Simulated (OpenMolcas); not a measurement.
# Excited-state calculation of CH₄F₂OSi (part 1 of 2)

The run: excited-state calculation of CH₄F₂OSi. Method and program: CASSCF/ANO-L-VDZP, PCM solvent dichloroethane (OpenMolcas 26.06).

The geometry comes from this level: PBE0-D4/def2-TZVP.

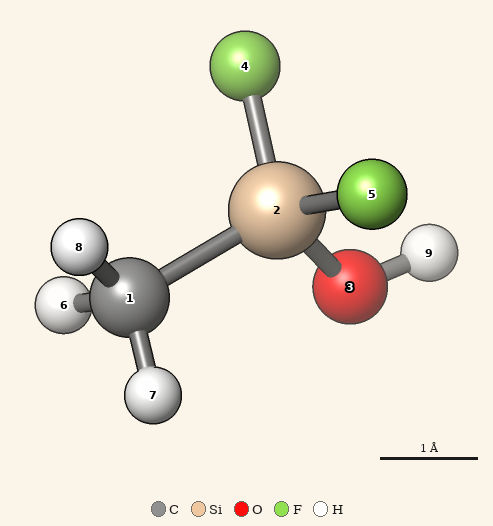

Figure 1. The structure (ball-and-stick view, seen at a tilt; atoms are numbered from 1 in the order of the input).

Input:
```
>>> EXPORT MOLCAS_PRINT=2

&GATEWAY
  Coord
  9
  angstrom
  C       -1.189400       0.338900      -0.162200
  Si       0.580100      -0.130700      -0.192500
  O        1.083400      -0.479900       1.308000
  F        0.827400      -1.374000      -1.151900
  F        1.471900       1.032700      -0.807900
  H       -1.795500      -0.480100       0.229600
  H       -1.342100       1.213300       0.473300
  H       -1.540100       0.577500      -1.168100
  H        1.992700      -0.743900       1.454700
  Basis=ANO-L-VDZP
  Group=NoSym
  RICD
  RF-Input
  PCM-Model
  Solvent=dichloroethane
  End of RF-Input

&SEWARD

&RASSCF
  FileOrb=$CurrDir/step2.RasOrb
  Spin=1
  Nactel=4 0 0
  Inactive=23
  Ras2=4
  CIRoot=3 3 1
  OrbListing=Nothing
  RFRoot=1
```

Machine: 1 thread of AMD EPYC (Zen 3), 192 GiB of memory available, shared host.

Launch command:
```bash
export MOLCAS_MEM=1860
pymolcas step4.input > step4.log
```

Log:
```
--- Start Module: gateway ---

                                              &GATEWAY

                       available to each process: 1.9 GB of memory, 1 thread

++    Symmetry information:
      ---------------------

                    Character Table for C1

                             E
                    a        1  x, y, xy, Rz, z, xz, Ry, yz, Rx, I
--

++    Basis set information:
      ----------------------

      Basis set label: C.ANO-L...3S2P1D.

      Electronic valence basis set:
      ------------------
      Associated Effective Charge   6.000000 au
      Associated Actual Charge      6.000000 au
      Nuclear Model: Point charge

      Shell  nPrim  nBasis  Cartesian Spherical Contaminant
         s      14       3        X
         p       9       2        X
         d       4       1                 X

      Basis set label: SI.ANO-L...4S3P1D.

      Electronic valence basis set:
      ------------------
      Associated Effective Charge  14.000000 au
      Associated Actual Charge     14.000000 au
      Nuclear Model: Point charge

      Shell  nPrim  nBasis  Cartesian Spherical Contaminant
         s      17       4        X
         p      12       3        X
         d       5       1                 X

      Basis set label: O.ANO-L...3S2P1D.

      Electronic valence basis set:
      ------------------
      Associated Effective Charge   8.000000 au
      Associated Actual Charge      8.000000 au
      Nuclear Model: Point charge

      Shell  nPrim  nBasis  Cartesian Spherical Contaminant
         s      14       3        X
         p       9       2        X
         d       4       1                 X

      Basis set label: F.ANO-L...3S2P1D.

      Electronic valence basis set:
      ------------------
      Associated Effective Charge   9.000000 au
      Associated Actual Charge      9.000000 au
      Nuclear Model: Point charge

      Shell  nPrim  nBasis  Cartesian Spherical Contaminant
         s      14       3        X
         p       9       2        X
         d       4       1                 X

      Basis set label: H.ANO-L...2S1P.

      Electronic valence basis set:
      ------------------
      Associated Effective Charge   1.000000 au
      Associated Actual Charge      1.000000 au
      Nuclear Model: Point charge

      Shell  nPrim  nBasis  Cartesian Spherical Contaminant
         s       8       2        X
         p       4       1        X
--

++    Molecular structure info:
      -------------------------

                    ************************************************
                    **** Cartesian Coordinates / bohr, angstrom ****
                    ************************************************

     Center  Label                x              y              z                     x              y              z
        1      C1              -2.247640       0.640428      -0.306514             -1.189400       0.338900      -0.162200
        2      SI2              1.096230      -0.246987      -0.363772              0.580100      -0.130700      -0.192500
        3      O3               2.047329      -0.906880       2.471762              1.083400      -0.479900       1.308000
        4      F4               1.563559      -2.596484      -2.176776              0.827400      -1.374000      -1.151900
        5      F5               2.781488       1.951520      -1.526710              1.471900       1.032700      -0.807900
        6      H6              -3.393003      -0.907258       0.433881             -1.795500      -0.480100       0.229600
        7      H7              -2.536201       2.292805       0.894407             -1.342100       1.213300       0.473300
        8      H8              -2.910367       1.091317      -2.207389             -1.540100       0.577500      -1.168100
        9      H9               3.765657      -1.405767       2.748985              1.992700      -0.743900       1.454700

                    ***************************************
                    *    InterNuclear Distances / bohr    *
                    ***************************************

               1 C1            2 SI2           3 O3            4 F4            5 F5            6 H6
    1 C1       0.000000
    2 SI2      3.460094        0.000000
    3 O3       5.344131        3.062728        0.000000
    4 F4       5.338607        3.004249        4.969677        0.000000
    5 F5       5.338536        3.004322        4.969629        4.752923        0.000000
    6 H6       2.062855        4.607106        5.809490        5.851199        7.081022        0.000000
    7 H7       2.062966        4.607398        5.808165        7.081338        5.852871        3.344636
    8 H8       2.062968        4.608992        7.103942        5.798002        5.796593        3.347170
    9 H9       7.048598        4.261205        1.810633        5.525410        5.524629        7.540201

               7 H7            8 H8            9 H9
    7 H7       0.000000
    8 H8       3.347344        0.000000
    9 H9       7.538721        8.681611        0.000000

                    *******************************************
                    *    InterNuclear Distances / angstrom    *
                    *******************************************

               1 C1            2 SI2           3 O3            4 F4            5 F5            6 H6
    1 C1       0.000000
    2 SI2      1.831003        0.000000
    3 O3       2.827992        1.620726        0.000000
    4 F4       2.825069        1.589780        2.629840        0.000000
    5 F5       2.825032        1.589819        2.629814        2.515138        0.000000
    6 H6       1.091616        2.437975        3.074250        3.096321        3.747115        0.000000
    7 H7       1.091674        2.438130        3.073549        3.747283        3.097206        1.769905
    8 H8       1.091675        2.438973        3.759244        3.068171        3.067425        1.771246
    9 H9       3.729957        2.254933        0.958146        2.923921        2.923508        3.990103

               7 H7            8 H8            9 H9
    7 H7       0.000000
    8 H8       1.771338        0.000000
    9 H9       3.989319        4.594111        0.000000

                    **************************************
                    *    Valence Bond Angles / degree    *
                    **************************************
                          Atom centers                 Phi
                      6 H6       1 C1       7 H7       108.32
                      6 H6       1 C1       8 H8       108.44
                      7 H7       1 C1       8 H8       108.45
--

            Nuclear Potential Energy            263.48915649 au

--- Stop Module: gateway /rc=_RC_ALL_IS_WELL_ ---
--- Module gateway spent 1 second ---

--- Start Module: seward ---

                                              &SEWARD

                       available to each process: 1.9 GB of memory, 1 thread

               SEWARD will generate:
                  Multipole Moment integrals up to order  2
                  Kinetic Energy integrals
                  Nuclear Attraction integrals (point charge)
                  One-Electron Hamiltonian integrals
                  Velocity integrals
                  Reaction Field integrals (PCM)
                  Orbital angular momentum around (  1.1620  -0.2541  -0.4367 )
                  Velocity quadrupole around (  1.1620  -0.2541  -0.4367 )
                  RI decomposed two-electron repulsion integrals stored Cholesky style
                   - acCD auxiliary basis
                   - CD Threshold:   1.00E-04

                   Integrals are discarded if absolute value <: 1.00E-14
                   Integral cutoff threshold is set to       <: 1.00E-16

            Nuclear Potential Energy            263.48915649 au

      Basis set specifications :
      Symmetry species         a
      Basis functions           94

--- Stop Module: seward /rc=_RC_ALL_IS_WELL_ ---
--- Module seward spent 2 seconds ---

--- Start Module: rasscf ---

                                              &RASSCF

                       available to each process: 1.9 GB of memory, 1 thread

      Header of the ONEINT file:
      --------------------------

      OrdInt status: non-squared

      Cartesian coordinates in angstrom:
      -----------------------------------------------------
      No.  Label        X            Y            Z
      -----------------------------------------------------
       1   C1        -1.18940000   0.33890000  -0.16220000
       2   SI2        0.58010000  -0.13070000  -0.19250000
       3   O3         1.08340000  -0.47990000   1.30800000
       4   F4         0.82740000  -1.37400000  -1.15190000
       5   F5         1.47190000   1.03270000  -0.80790000
       6   H6        -1.79550000  -0.48010000   0.22960000
       7   H7        -1.34210000   1.21330000   0.47330000
       8   H8        -1.54010000   0.57750000  -1.16810000
       9   H9         1.99270000  -0.74390000   1.45470000
      -----------------------------------------------------
      Nuclear repulsion energy =  263.48915649

++    Wave function specifications:
      -----------------------------

      Number of closed shell electrons          46
      Number of electrons in active shells       4
      Max number of holes in RAS1 space          0
      Max nr of electrons in RAS3 space          0
      Number of inactive orbitals               23
      Number of active orbitals                  4
      Number of secondary orbitals              67
      Spin quantum number                      0.0
      State symmetry                             1
--

++    Orbital specifications:
      -----------------------

      Symmetry species                           1
                                                 a
      Frozen orbitals                            0
      Inactive orbitals                         23
      Active orbitals                            4
      RAS1 orbitals                              0
      RAS2 orbitals                              4
      RAS3 orbitals                              0
      Secondary orbitals                        67
      Deleted orbitals                           0
      Number of basis functions                 94
--

++    CI expansion specifications:
      ----------------------------

      Number of CSFs                            20
      Number of spin combinations               21
      Number of determinants                    36
      Number of root(s) required                 3
      Root chosen for geometry opt.              3
      CI roots used                              1     2     3
      weights                                0.333 0.333 0.333
      highest root included in the CI            3
      max. size of the explicit Hamiltonian     20
--

++    Optimization specifications:
      ----------------------------

      RASSCF algorithm: LK RI/DF
      Maximum number of macro iterations       200
      Maximum number of SX iterations          100
      Threshold for RASSCF energy            1.000E-08
      Threshold for max MO rotation          1.000E-01
      Threshold for max BLB element          1.000E-04
      Level shift parameter                  5.000E-01
      Make Quasi-Newton update

      Polarizable Continuum Model (PCM) activated
      Solvent: dichloroethane
      Version: Dielectric
      Average area for surface element on the cavity boundary: 0.4000 angstrom^2
      Minimum radius for added spheres: 0.2000 angstrom
      Calculation type: equilibrium

      Reaction field from state:            1
--

      The MO-coefficients are taken from the file:
      step2.RasOrb
      Title: RASSCF average (pseudo-natural) orbitals

      Total molecular charge    0.00

      ************************************************************************************************************************
      *                                            Wave function control section                                             *
      ************************************************************************************************************************

                                         RASSCF iterations: Energy and convergence statistics
                                         ----------------------------------------------------
```

Time and hardware: the OpenMolcas run behind this (9 atoms in its input) needed 71 s of wall time on one thread of AMD EPYC 7R43 (Zen 3). The machine was shared, so the time is rough.
